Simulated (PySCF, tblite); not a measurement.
# C₄H₉N: changes of charge

Wanted: changes of charge for C₄H₉N (`C1CCNC1`).

Computed with tblite 0.8.0 and PySCF 2.14.0 and routines of our own; the level stands in each step. Atoms count from 0.

### Step 1. The system as given

14 atoms, charge 0, multiplicity 1; geometry from: start built from the parent or by distance geometry.

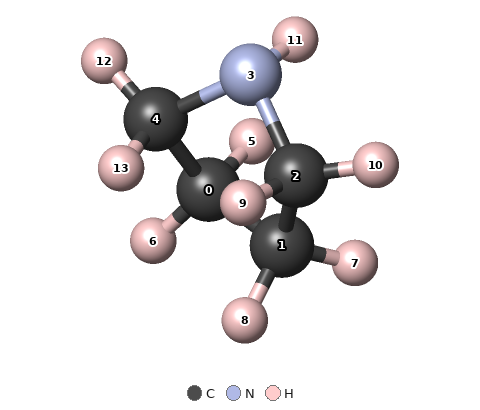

The starting geometry (carbon dark grey, nitrogen light blue, hydrogen pink).

### Step 2. Optimising the geometry with GFN2-xTB

What the job is given:

```
{"job": {"kind": "relax", "xc": "GFN2-xTB", "basis": "xTB"}, "charge": 0, "multiplicity": 1}
C     -0.217400    -1.129400    -0.050300
C      1.049200    -0.338500     0.164900
C      0.664300     1.075900    -0.040200
N     -0.698800     1.035300    -0.642900
C     -1.240500    -0.023000     0.263000
H     -0.315000    -1.448600    -1.123400
H     -0.318000    -1.965800     0.637000
H      1.834900    -0.662000    -0.527300
H      1.408100    -0.460500     1.244900
H      0.492100     1.529200     0.975200
H      1.338000     1.659700    -0.665000
H     -0.668900     0.665000    -1.613700
H     -2.278200    -0.286600     0.052800
H     -1.051000     0.348400     1.280600
```

Started as:

```bash
OMP_NUM_THREADS=1 python redox_run.py task.json out
```

One launch serves the whole session: the jobs run in the order shown.

Output:

```text
step      E/eV     max force
  0    -436.72731    2.850
  1    -436.93579    0.918
  2    -437.00348    0.746
  3    -437.07183    0.605
  4    -437.10630    0.463
  5    -437.13814    0.509
  6    -437.16909    0.482
  7    -437.19861    0.488
  8    -437.21839    0.339
  9    -437.23496    0.312
 10    -437.25386    0.418
 11    -437.27627    0.510
 12    -437.29771    0.442
 13    -437.31051    0.206
 14    -437.31500    0.161
 15    -437.31738    0.115
 16    -437.31963    0.110
 17    -437.32122    0.087
 18    -437.32226    0.080
 19    -437.32304    0.084
 20    -437.32382    0.075
 21    -437.32453    0.056
 22    -437.32501    0.052
 23    -437.32529    0.047
 24    -437.32551    0.039
 25    -437.32570    0.028
 26    -437.32584    0.028
 27    -437.32593    0.023
 28    -437.32600    0.019
 29    -437.32605    0.016
 30    -437.32610    0.019
 31    -437.32616    0.022
 32    -437.32625    0.027
 33    -437.32638    0.033
 34    -437.32658    0.038
 35    -437.32682    0.036
 36    -437.32708    0.039
 37    -437.32735    0.041
 38    -437.32768    0.046
 39    -437.32815    0.064
 40    -437.32876    0.077
 41    -437.32953    0.089
 42    -437.33046    0.084
 43    -437.33150    0.078
 44    -437.33254    0.076
 45    -437.33346    0.059
 46    -437.33420    0.062
 47    -437.33451    0.062
 48    -437.33473    0.084
 49    -437.33513    0.032
 50    -437.33526    0.031
 51    -437.33551    0.032
 52    -437.33557    0.023
 53    -437.33564    0.018
 54    -437.33566    0.012
 55    -437.33568    0.009
```

Step by step: (not every step is listed)

| step | energy from step 0 (eV) | largest force (eV/Å) |
| --- | --- | --- |
| 0 | 0.0000 | 2.8495 |
| 1 | -0.2085 | 0.9176 |
| 2 | -0.2762 | 0.7465 |
| 3 | -0.3445 | 0.6053 |
| 4 | -0.3790 | 0.4632 |
| 5 | -0.4108 | 0.5088 |
| 6 | -0.4418 | 0.4823 |
| 7 | -0.4713 | 0.4882 |
| 8 | -0.4911 | 0.3392 |
| 12 | -0.5704 | 0.4423 |
| 16 | -0.5923 | 0.1104 |
| 20 | -0.5965 | 0.0747 |
| 24 | -0.5982 | 0.0387 |
| 28 | -0.5987 | 0.0193 |
| 32 | -0.5989 | 0.0267 |
| 36 | -0.5998 | 0.0394 |
| 40 | -0.6014 | 0.0770 |
| 44 | -0.6052 | 0.0764 |
| 48 | -0.6074 | 0.0837 |
| 50 | -0.6080 | 0.0313 |
| 51 | -0.6082 | 0.0321 |
| 52 | -0.6083 | 0.0226 |
| 53 | -0.6083 | 0.0180 |
| 54 | -0.6084 | 0.0124 |
| 55 | -0.6084 | 0.0091 |

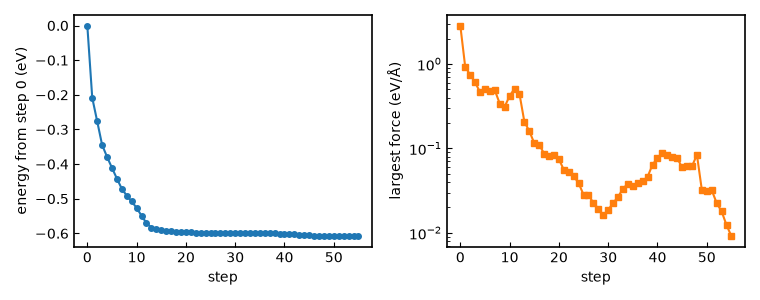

Energy and force, step by step.

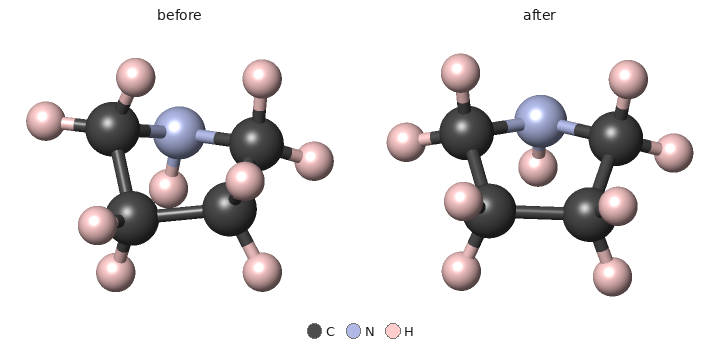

Before and after, at one scale.

Distances of close pairs at the start and the end, largest changes first:

| bond | before (Å) | after (Å) | change (Å) |
| --- | --- | --- | --- |
| C1–C2 | 1.480 | 1.545 | +0.065 |
| C1–H8 | 1.145 | 1.088 | -0.056 |
| N3–C4 | 1.495 | 1.454 | -0.041 |
| C2–N3 | 1.491 | 1.454 | -0.037 |
| C0–H5 | 1.124 | 1.090 | -0.033 |
| C2–H9 | 1.125 | 1.094 | -0.031 |
| C0–C1 | 1.509 | 1.539 | +0.030 |
| N3–H11 | 1.039 | 1.017 | -0.022 |

The next job starts from the end point, and lists it.

### Step 3. Infrared spectrum with GFN2-xTB

What the job is given:

```
{"job": {"kind": "ir", "xc": "GFN2-xTB", "basis": "xTB"}, "charge": 0, "multiplicity": 1}
C     -0.208857    -1.153777     0.128048
C      1.116526    -0.373903     0.070477
C      0.676879     1.106760     0.026887
N     -0.685176     1.123509    -0.481634
C     -1.290600    -0.050920     0.125107
H     -0.317892    -1.795633    -0.746771
H     -0.281199    -1.778497     1.016024
H      1.679132    -0.630460    -0.827672
H      1.749847    -0.572979     0.932956
H      0.651516     1.517716     1.040537
H      1.328918     1.729539    -0.584393
H     -0.666245     1.006195    -1.491827
H     -2.196748    -0.341564    -0.405002
H     -1.557457     0.213068     1.152931
```

Output:

```text
mode    cm-1     km/mol
  1      68.1      0.12
  2     291.0      6.64
  3     613.0      1.96
  4     639.6      1.82
  5     813.7      4.60
  6     861.4      1.14
  7     885.2     68.83
  8     949.5     13.90
  9     975.0      0.14
 10     979.4     43.71
 11    1010.1      7.37
 12    1047.9      6.00
 13    1089.1      6.59
 14    1134.9     14.02
 15    1178.9      0.54
 16    1181.4      8.12
 17    1211.7      2.58
 18    1250.0      1.96
 19    1275.3      0.15
 20    1291.4      1.24
 21    1298.1      0.00
 22    1311.0     16.26
 23    1397.0     13.16
 24    1479.0      0.10
 25    1489.3      0.54
 26    1491.8      0.01
 27    1509.7      0.19
 28    2945.9      5.30
 29    2948.9     60.47
 30    2980.2      0.60
 31    2995.6     78.34
 32    3004.3     54.60
 33    3006.4     48.60
 34    3011.9     64.91
 35    3020.6     53.69
 36    3340.8     18.75
ZPE 334.818  H(298)-E 350.233  G(298)-E 261.863 kJ/mol  S 296.39 J/(mol K)
```

Which atoms move in the most intense modes:

| cm⁻¹ | km/mol | atoms |
| --- | --- | --- |
| 885 | 68.8 | H11 44 %, N3 27 % |
| 979 | 43.7 | C4 22 %, N3 22 %, C2 22 % |
| 2949 | 60.5 | H9 62 %, H13 28 % |
| 2996 | 78.3 | H7 35 %, H5 35 % |
| 3004 | 54.6 | H10 51 %, H12 30 % |
| 3006 | 48.6 | H12 49 %, H10 26 % |
| 3012 | 64.9 | H8 46 %, H6 27 % |
| 3021 | 53.7 | H6 56 %, H8 33 % |

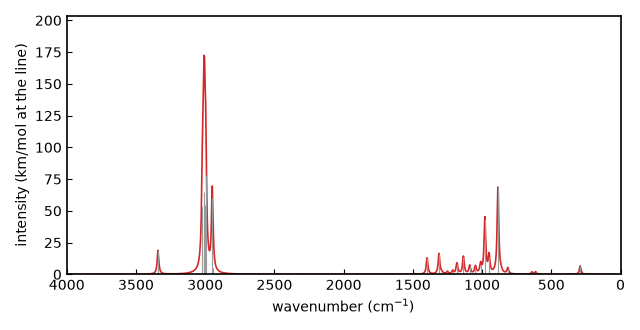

The infrared spectrum from these modes, unscaled. Lines are broadened to a width of 14 cm⁻¹ (Lorentzian).

### Step 4. Geometry optimisation at PBE0-D3(BJ)/def2-SVP

Settings changed since step 3:

```diff
@@ -1,2 +1,2 @@
-{"job": {"kind": "ir", "xc": "GFN2-xTB", "basis": "xTB"}, "charge": 0, "multiplicity": 1}
+{"job": {"xc": "PBE0", "basis": "def2-SVP", "d3": "d3bj", "grid": 1, "kind": "geom"}, "charge": 0, "multiplicity": 1}
 C     -0.208857    -1.153777     0.128048
```

Output:

```text
step   0  E = -212.18383187  max force = 0.009765
step   1  E = -212.18470199  max force = 0.002209
step   2  E = -212.18471755  max force = 0.000130
step   3  E = -212.18471484  max force = 0.000130
optimisation converged
```

Wall time 14 s (1 thread of Arm Neoverse V2, shared host); peak memory 0.49 GiB.

Along the way:

| step | energy from step 0 (eV) | largest force component (eV/Å) |
| --- | --- | --- |
| 0 | 0.0000 | 0.5021 |
| 1 | -0.0237 | 0.1136 |
| 2 | -0.0241 | 0.0067 |
| 3 | -0.0240 | 0.0067 |

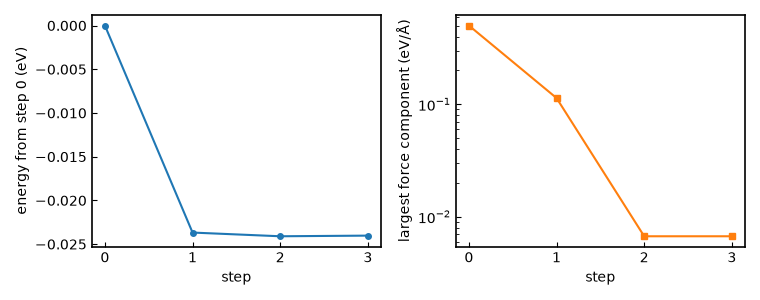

Energy and force, step by step.

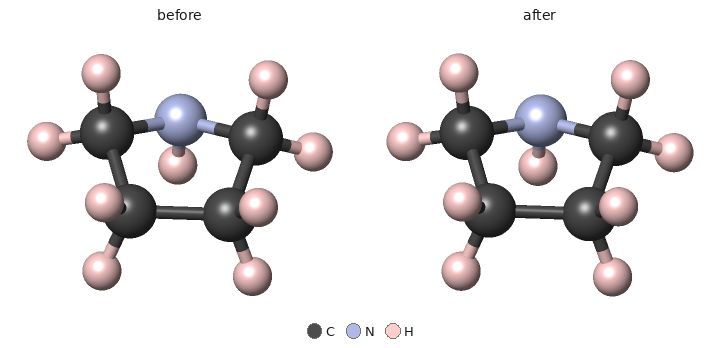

Before and after, at one scale.

Close pairs (by a distance rule), those that changed most:

| bond | before (Å) | after (Å) | change (Å) |
| --- | --- | --- | --- |
| C0–H6 | 1.088 | 1.100 | +0.012 |
| C1–H8 | 1.088 | 1.100 | +0.012 |
| C0–H5 | 1.090 | 1.101 | +0.011 |
| C4–H12 | 1.089 | 1.100 | +0.011 |
| C1–H7 | 1.090 | 1.101 | +0.011 |
| C2–H10 | 1.089 | 1.100 | +0.011 |
| C2–H9 | 1.094 | 1.104 | +0.010 |
| C4–H13 | 1.094 | 1.104 | +0.010 |

The end geometry stands in the next job.

| at the end point | value |
| --- | --- |
| point group (found at 0.08 Å tolerance) | Cs |
| rotational constants (GHz, main isotopes) | 6.912, 6.728, 3.926 |
| dipole moment (D) | 1.22 |

### Step 5. Harmonic vibrations (C₄H₉N): PBE0-D3(BJ)/def2-SVP

What the job is given:

```
{"job": {"xc": "PBE0", "basis": "def2-SVP", "d3": "d3bj", "grid": 2, "kind": "hessian"}, "charge": 0, "multiplicity": 1}
C     -0.217205    -1.150706     0.140614
C      1.115805    -0.372724     0.089309
C      0.680063     1.107831     0.017365
N     -0.679989     1.125610    -0.495899
C     -1.294099    -0.044542     0.109531
H     -0.317034    -1.812086    -0.734224
H     -0.303474    -1.789535     1.032458
H      1.696599    -0.650441    -0.804012
H      1.758507    -0.572912     0.959826
H      0.675728     1.546011     1.031028
H      1.343405     1.733925    -0.597449
H     -0.653790     0.999241    -1.506951
H     -2.209659    -0.334188    -0.427033
H     -1.595068     0.213631     1.140289
```

Output:

```text
coarse grid: 10992 points
cycle   1  E = -212.1265819194  dE =  4.371e-01  |g| = 3.265e-01  |ddm| = 3.672e+00
cycle   2  E = -212.1236850860  dE =  2.897e-03  |g| = 3.624e-01  |ddm| = 8.889e-01
cycle   3  E = -212.1559038933  dE = -3.222e-02  |g| = 4.273e-02  |ddm| = 4.790e-01
cycle   4  E = -212.1562563341  dE = -3.524e-04  |g| = 1.105e-02  |ddm| = 5.236e-02
cycle   5  E = -212.1562757200  dE = -1.939e-05  |g| = 6.482e-03  |ddm| = 1.948e-02
cycle   6  E = -212.1562853663  dE = -9.646e-06  |g| = 4.170e-04  |ddm| = 6.534e-03
final grid: 104176 points
cycle   7  E = -212.1846861162  dE = -2.390e-05  |g| = 7.709e-03  |ddm| = 3.219e-02
cycle   8  E = -212.1846790603  dE =  7.056e-06  |g| = 9.448e-03  |ddm| = 1.896e-02
cycle   9  E = -212.1847017387  dE = -2.268e-05  |g| = 3.208e-04  |ddm| = 1.040e-02
cycle  10  E = -212.1847017599  dE = -2.115e-08  |g| = 1.032e-04  |ddm| = 4.867e-04
cycle  11  E = -212.1847017617  dE = -1.827e-09  |g| = 4.734e-05  |ddm| = 1.414e-04
cycle  12  E = -212.1847017622  dE = -4.769e-10  |g| = 3.708e-06  |ddm| = 5.245e-05
cycle  13  E = -212.1847017622  dE = -4.775e-12  |g| = 1.214e-06  |ddm| = 7.000e-06
converged SCF energy = -212.1847017622

mode    cm-1
  1      34.2
  2     295.1
  3     622.3
  4     640.3
  5     793.0
  6     842.3
  7     853.2
  8     913.3
  9     937.2
 10     966.3
 11     992.5
 12    1049.7
 13    1057.6
 14    1160.3
 15    1209.4
 16    1210.8
 17    1245.1
 18    1274.6
 19    1294.9
 20    1332.8
 21    1334.4
 22    1366.6
 23    1452.7
 24    1459.5
 25    1469.9
 26    1472.2
 27    1488.5
 28    3049.1
 29    3051.7
 30    3073.5
 31    3084.7
 32    3124.3
 33    3132.3
 34    3136.9
 35    3145.7
 36    3543.4
ZPE 341.596  H(298)-E 357.229  G(298)-E 268.141 kJ/mol  S 298.80 J/(mol K)
```

Wall time 3.3 min (1 thread of Arm Neoverse V2, shared host); peak memory 1.6 GiB.

Zero-point energy 341.60 kJ/mol (xTB gave 334.82).

### Step 6. Single point (C₄H₉N): wB97X-D3(BJ)/ma-def2-TZVP

Geometry: PBE0-D3(BJ)/def2-SVP.

Settings changed since step 5:

```diff
@@ -1,2 +1,2 @@
-{"job": {"xc": "PBE0", "basis": "def2-SVP", "d3": "d3bj", "grid": 2, "kind": "hessian"}, "charge": 0, "multiplicity": 1}
+{"job": {"kind": "sp", "xc": "wB97X", "basis": "ma-def2-TZVP", "d3": "d3bj", "grid": 2}, "charge": 0, "multiplicity": 1}
 C     -0.217205    -1.150706     0.140614
```

Output:

```text
coarse grid: 10992 points
cycle   1  E = -212.7694542037  dE =  7.415e-01  |g| = 2.802e-01  |ddm| = 2.555e+00
cycle   2  E = -212.7846277614  dE = -1.517e-02  |g| = 1.796e-01  |ddm| = 5.319e-01
cycle   3  E = -212.7904000452  dE = -5.772e-03  |g| = 4.956e-02  |ddm| = 1.603e-01
cycle   4  E = -212.7909300482  dE = -5.300e-04  |g| = 1.044e-02  |ddm| = 5.273e-02
cycle   5  E = -212.7909606250  dE = -3.058e-05  |g| = 3.283e-03  |ddm| = 1.582e-02
cycle   6  E = -212.7909640926  dE = -3.468e-06  |g| = 8.327e-04  |ddm| = 4.625e-03
final grid: 104176 points
cycle   7  E = -212.7742188477  dE = -4.980e-05  |g| = 2.997e-03  |ddm| = 7.856e-02
cycle   8  E = -212.7742201138  dE = -1.266e-06  |g| = 2.127e-03  |ddm| = 7.479e-03
cycle   9  E = -212.7742211445  dE = -1.031e-06  |g| = 2.650e-04  |ddm| = 1.720e-03
cycle  10  E = -212.7742211723  dE = -2.788e-08  |g| = 5.184e-05  |ddm| = 8.296e-04
cycle  11  E = -212.7742211738  dE = -1.493e-09  |g| = 1.748e-05  |ddm| = 1.945e-04
converged SCF energy = -212.7742211738
```

Wall time 9.8 s (1 thread of Arm Neoverse V2, shared host); peak memory 0.76 GiB.

### Step 7. Single point (C4H9N+ (doublet)): wB97X-D3(BJ)/ma-def2-TZVP

Geometry: PBE0-D3(BJ)/def2-SVP, that of another charge or spin state.

Settings changed since step 6:

```diff
@@ -1,2 +1,2 @@
-{"job": {"kind": "sp", "xc": "wB97X", "basis": "ma-def2-TZVP", "d3": "d3bj", "grid": 2}, "charge": 0, "multiplicity": 1}
+{"job": {"kind": "sp", "xc": "wB97X", "basis": "ma-def2-TZVP", "d3": "d3bj", "grid": 2}, "charge": 1, "multiplicity": 2}
 C     -0.217205    -1.150706     0.140614
```

Output:

```text
final grid: 104176 points
cycle   1  E = -212.3828751596  dE = -1.755e-02  |g| = 3.881e-01  |ddm| = 5.706e-01
cycle   2  E = -212.3881847549  dE = -5.310e-03  |g| = 3.671e-01  |ddm| = 4.057e-01
cycle   3  E = -212.4436862874  dE = -5.550e-02  |g| = 1.950e-02  |ddm| = 2.200e-01
cycle   4  E = -212.4440295596  dE = -3.433e-04  |g| = 1.280e-02  |ddm| = 2.427e-02
cycle   5  E = -212.4441954698  dE = -1.659e-04  |g| = 4.225e-03  |ddm| = 1.546e-02
cycle   6  E = -212.4442506506  dE = -5.518e-05  |g| = 1.493e-03  |ddm| = 1.120e-02
cycle   7  E = -212.4442585635  dE = -7.913e-06  |g| = 4.757e-04  |ddm| = 4.651e-03
cycle   8  E = -212.4442594939  dE = -9.303e-07  |g| = 1.862e-04  |ddm| = 1.573e-03
cycle   9  E = -212.4442596532  dE = -1.593e-07  |g| = 8.176e-05  |ddm| = 6.247e-04
cycle  10  E = -212.4442596762  dE = -2.301e-08  |g| = 3.371e-05  |ddm| = 2.419e-04
cycle  11  E = -212.4442596790  dE = -2.789e-09  |g| = 1.364e-05  |ddm| = 7.889e-05
converged SCF energy = -212.4442596790
```

Run time: 22 s. Hardware: 1 thread of Arm Neoverse V2, shared host; peak memory 0.81 GiB.

### Step 8. Optimising the geometry with GFN2-xTB

This step treats C₄H₉N+ (doublet), labelled `C1CC[NH+]C1` (the label fixes atoms and charge, not where charge and spin sit).

What the job is given:

```
{"job": {"kind": "relax", "xc": "GFN2-xTB", "basis": "xTB"}, "charge": 1, "multiplicity": 2}
C     -0.201000    -1.156800     0.135300
C      1.105100    -0.364100     0.066300
C      0.697500     1.100200     0.020600
N     -0.682500     1.140200    -0.516500
C     -1.297300    -0.048400     0.120900
H     -0.328000    -1.813800    -0.743000
H     -0.303100    -1.783700     1.021500
H      1.708000    -0.641400    -0.799000
H      1.767500    -0.579700     0.958600
H      0.666400     1.543300     1.036300
H      1.336500     1.730000    -0.604300
H     -0.662200     0.992500    -1.507100
H     -2.220800    -0.331800    -0.410400
H     -1.587600     0.211700     1.131400
```

Output:

```text
step      E/eV     max force
  0    -423.63993    3.555
  1    -423.84469    1.872
  2    -423.92881    0.909
  3    -423.97314    0.671
  4    -424.00846    0.549
  5    -424.02864    0.451
  6    -424.04822    0.417
  7    -424.07017    0.443
  8    -424.09548    0.489
  9    -424.12161    0.518
 10    -424.15021    0.465
 11    -424.17965    0.421
 12    -424.21267    0.421
 13    -424.24094    0.624
 14    -424.24934    1.182
 15    -424.27111    0.969
 16    -424.29068    0.460
 17    -424.30647    0.300
 18    -424.33885    0.374
 19    -424.35869    0.394
 20    -424.39007    0.449
 21    -424.40411    0.810
 22    -424.42636    0.701
 23    -424.43889    0.329
 24    -424.45332    0.337
 25    -424.47313    0.533
 26    -424.48493    0.359
 27    -424.49407    0.242
 28    -424.50110    0.409
 29    -424.50927    0.516
 30    -424.51663    0.595
 31    -424.52038    0.276
 32    -424.52641    0.200
 33    -424.52878    0.184
 34    -424.53093    0.110
 35    -424.53164    0.080
 36    -424.53294    0.070
 37    -424.53367    0.081
 38    -424.53438    0.064
 39    -424.53484    0.057
 40    -424.53521    0.044
 41    -424.53548    0.040
 42    -424.53563    0.020
 43    -424.53567    0.012
 44    -424.53568    0.010
 45    -424.53570    0.010
 46    -424.53571    0.008
 47    -424.53054    0.536
 48    -424.54599    0.253
 49    -424.55324    0.206
 50    -424.55524    0.095
 51    -424.55591    0.062
 52    -424.55629    0.053
 53    -424.55671    0.053
 54    -424.55711    0.057
 55    -424.55741    0.034
 56    -424.55758    0.040
 57    -424.55774    0.042
 58    -424.55806    0.065
 59    -424.55886    0.118
 60    -424.56078    0.195
 61    -424.56478    0.298
 62    -424.56941    0.328
 63    -424.57673    0.230
 64    -424.58268    0.138
 65    -424.58353    0.134
 66    -424.58560    0.105
 67    -424.58782    0.058
 68    -424.58871    0.064
 69    -424.58898    0.045
 70    -424.58918    0.036
 71    -424.58933    0.025
 72    -424.58939    0.019
 73    -424.58941    0.016
 74    -424.58945    0.020
 75    -424.58948    0.022
 76    -424.58951    0.018
 77    -424.58953    0.010
 78    -424.58954    0.005
```

Along the way: (not every step is listed)

| step | energy from step 0 (eV) | largest force (eV/Å) |
| --- | --- | --- |
| 0 | 0.0000 | 3.5553 |
| 1 | -0.2048 | 1.8722 |
| 2 | -0.2889 | 0.9094 |
| 3 | -0.3332 | 0.6705 |
| 4 | -0.3685 | 0.5487 |
| 5 | -0.3887 | 0.4507 |
| 6 | -0.4083 | 0.4166 |
| 7 | -0.4302 | 0.4434 |
| 8 | -0.4556 | 0.4888 |
| 14 | -0.6094 | 1.1824 |
| 20 | -0.7501 | 0.4493 |
| 26 | -0.8450 | 0.3586 |
| 32 | -0.8865 | 0.2004 |
| 38 | -0.8945 | 0.0642 |
| 44 | -0.8958 | 0.0102 |
| 50 | -0.9153 | 0.0948 |
| 56 | -0.9176 | 0.0395 |
| 62 | -0.9295 | 0.3280 |
| 68 | -0.9488 | 0.0638 |
| 73 | -0.9495 | 0.0161 |
| 74 | -0.9495 | 0.0202 |
| 75 | -0.9495 | 0.0220 |
| 76 | -0.9496 | 0.0183 |
| 77 | -0.9496 | 0.0102 |
| 78 | -0.9496 | 0.0050 |

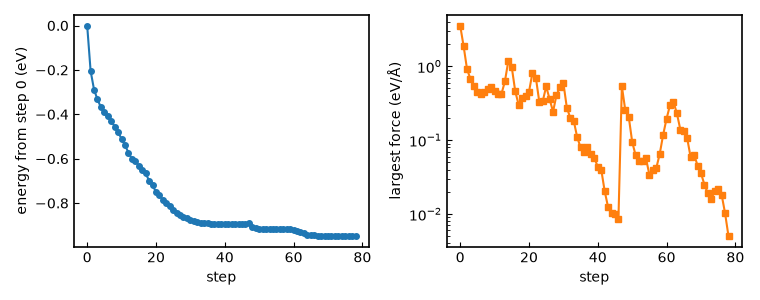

Energy and largest force along the relaxation.

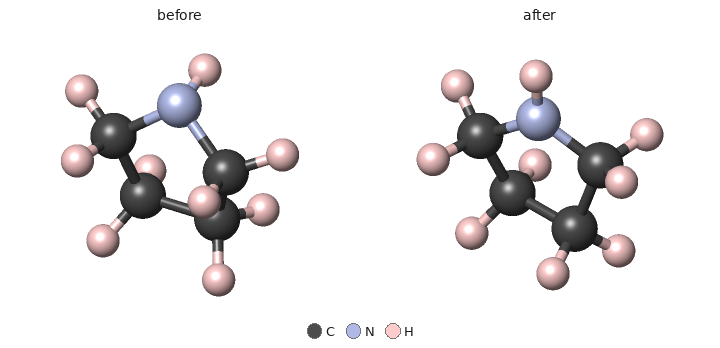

The geometry before (left) and after (right).

Distances of close pairs at the start and the end, largest changes first:

| bond | before (Å) | after (Å) | change (Å) |
| --- | --- | --- | --- |
| N3–C4 | 1.482 | 1.404 | -0.078 |
| C2–N3 | 1.481 | 1.404 | -0.077 |
| C1–H8 | 1.132 | 1.091 | -0.041 |
| C0–C4 | 1.559 | 1.528 | -0.031 |
| C4–H13 | 1.083 | 1.107 | +0.024 |
| C2–H10 | 1.093 | 1.107 | +0.013 |
| C0–H5 | 1.104 | 1.091 | -0.013 |
| C2–H9 | 1.109 | 1.098 | -0.010 |

The next job starts from the end point, and lists it.

(Continued in part 2 of 2.)
